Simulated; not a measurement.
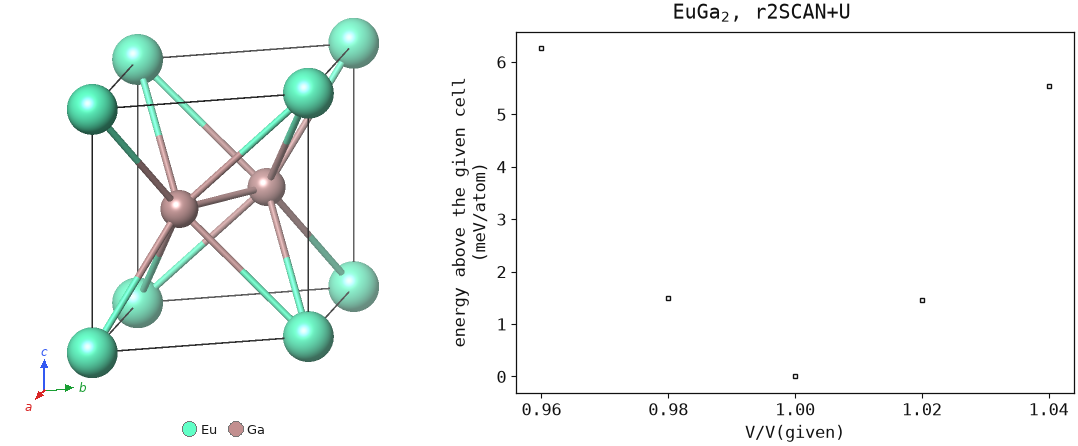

The picture above shows the energy above the given cell against V/V(given) for EuGa₂, space group P6/mmm (No. 191) (cell built by us, not taken from a database). The conventional cell is drawn beside the plot.

Structure:
```yaml
crystal:
  lattice:
    - [4.27645, 0.00000, 0.00000]
    - [-2.13822, 3.70351, 0.00000]
    - [0.00000, 0.00000, 4.68475]
  atoms:
    - { symbol: Eu, position: [0.00000, 0.00000, 0.00000] }
    - { symbol: Ga, position: [0.33333, 0.66667, 0.50000] }
    - { symbol: Ga, position: [0.66667, 0.33333, 0.50000] }
```

Method: plane-wave density functional theory, PAW datasets, Gaussian smearing 0.05 eV: equation of state, the given zero-pressure cell scaled in volume with shape and atoms relaxed. Level: r2SCAN, collinear spin. Hubbard U_eff: Eu 4 eV. The state reached is ferromagnetic.

exact exchange fraction 0; fraction rule fixed; exchange screening 0 1/Å; wave cutoff 500 eV; k mesh 8×8×6.

V(given) is 24.73 Å³/atom.

From this curve and the settings, what does the calculation give for the pressure at the same points?

The pressure falls from 2.13 GPa at V/V(given) 0.96 to −1.75 GPa at 1.04, and changes sign near 1.00.

| V/V(given) | pressure (GPa) |
| --- | --- |
| 0.96 | 2.13 |
| 0.98 | 1.02 |
| 1.00 | 0.00 |
| 1.02 | −0.93 |
| 1.04 | −1.75 |

Limits of the calculation: filled bands differ between k-points; no spin-orbit coupling, which matters for these elements; state of the open shells carried from another run.

Cost: 5 of the runs behind this (r2SCAN+U fixed-volume relaxation; inputs of 3 atoms) needed 24 to 36 s of wall time each (median 33 s), on 4 threads of Arm Neoverse V1. Launch command: `dft run input.yaml --threads 4 --pin off --max-ram 6144MiB --backend cpu --events-out ev --progress --plain --runs-dir out`. The hosts were shared with other jobs. The program was a development build.
